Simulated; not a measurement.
**SiH$_{4}$···NH$_{3}$: density, localisation and related maps**

```xyz
9

Si    0.4143    0.0399   -0.1293
H     0.5714   -0.1182    1.3514
H     1.7719    0.0794   -0.7666
H    -0.3046    1.3184   -0.4312
H    -0.3534   -1.1190   -0.6863
N    -2.8025   -0.0589    1.4100
H    -2.7290   -0.6909    0.6042
H    -2.5601    0.8744    1.0578
H    -2.0408   -0.3250    2.0451
```

The calculation used an electronic-structure code, RKS PBE-D4/6-31G*.

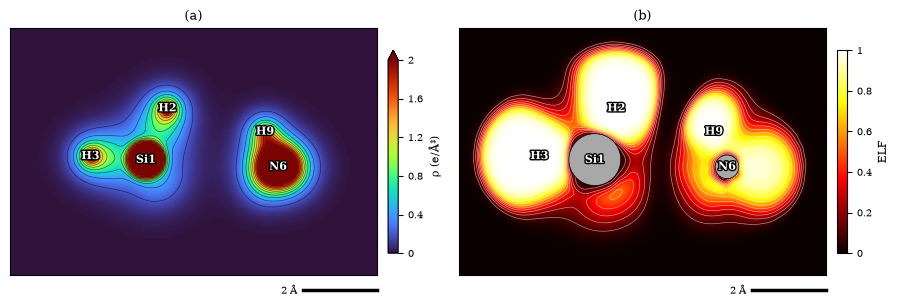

Figure 1. (a) total electron density; (b) electron localisation function on the plane of atoms H2, Si1 and H3. Grey discs cover the atomic cores in the ELF map.

Read the bonding off the picture.

Atoms in the plane: Si, H and N. Si1···N6 (3.57 Å): the density falls to about 0.05 e/Å³ on the way; the ELF dips to about 0.05 between them; a non-bonded, intermolecular contact. N–H (1.03 Å): ρ is about 2.7 e/Å³ halfway; the ELF climbs to about 1 towards the hydrogen, as it does in any bond to H; a covalent bond by its length. Si–H (1.50 Å): ρ is about 0.77 e/Å³ halfway; the ELF climbs to about 1 towards the hydrogen. The ELF also peaks beside N6, away from the bonds: lone-pair regions.

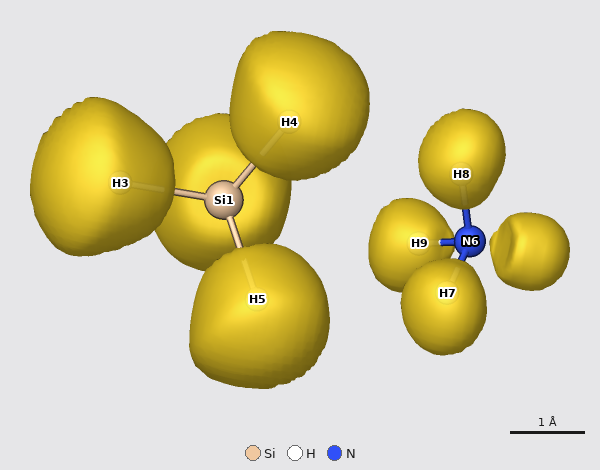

Figure 2. Isosurface of the ELF at 0.9 (yellow), seen at a tilt. Core shells and regions of very low density are left out.

What do the ELF domains correspond to?

The surface consists of seven regions around hydrogen nuclei and one lobe on N, pointing away from the bonds (lone pairs).

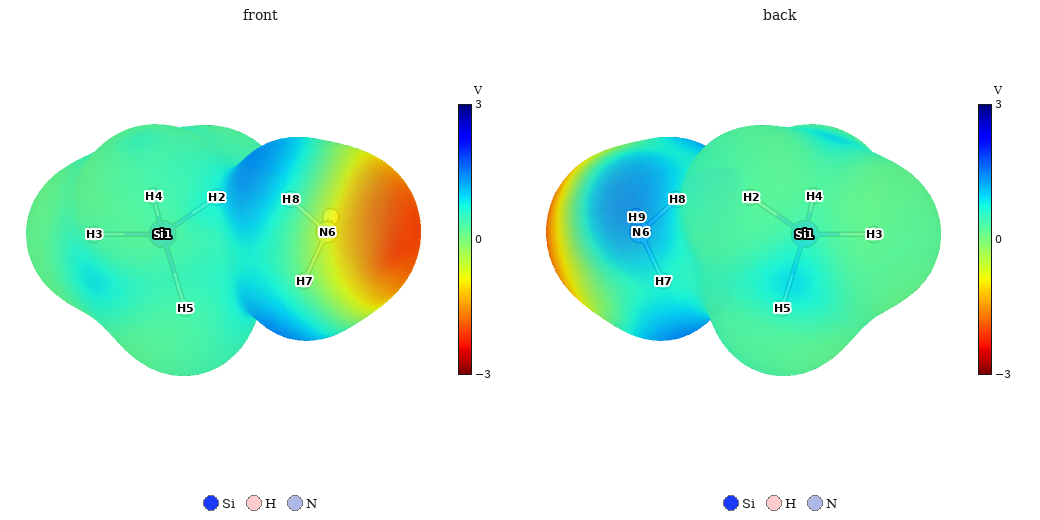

Figure 3. The electrostatic potential painted on the density surface at 0.002 e/bohr³, seen from the front and from behind; the colour scale runs from red (negative) to blue (positive).

Where is the surface potential most negative and most positive?

The most negative region (about −2.1 V) lies over N6, the most positive (about +1.4 V) over H7, H8 and H9. N6 is a likely acceptor of a hydrogen bond.

The PBE-D4/6-31G* relaxation behind this (9 atoms in its input) took 11 s on one thread of Arm Neoverse V1, with a peak memory of 0.1 GiB. Command: `dft run input.yaml --threads 1 --pin off --max-ram 2048MiB --backend cpu --events-out ev --progress --plain --runs-dir out`. The host was shared, so the time is rough. The program was a development build.
